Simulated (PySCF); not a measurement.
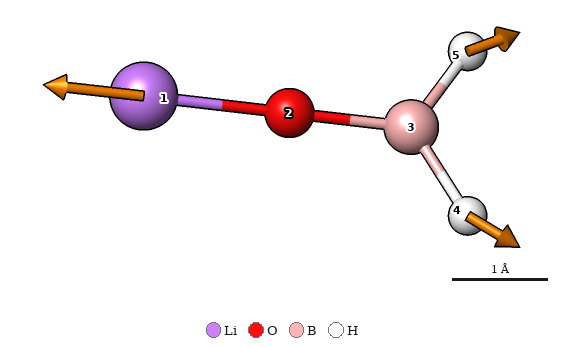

A relaxation of LiBH2O. The starting structure is drawn; orange arrows show the displacements, 20 times their true length. The two geometries are superimposed by the best rigid fit.

A ball-and-stick model, seen at a tilt.

Computed with PySCF, RKS PBE0-D4/def2-TZVP, density fitting. 

Question: Atoms of which element are displaced furthest, and by how much?

Answer: Lithium: up to 0.055 Å, against 0.033 Å for hydrogen.

Question: Describe the change and its energy.

Answer: Li1 moves most after the best rigid fit: 0.055 Å. Largest moves by element: Li 0.055 Å, H 0.033 Å, O 0.003 Å. B stays in place. Among the contacts that change: Li1–O2 1.570 → 1.622 Å, B3–H4 1.193 → 1.222 Å. Over 3 geometry steps the energy falls by 0.92 kcal/mol. The run took 11 s on 2 threads of AMD EPYC 9B14, on a shared host.
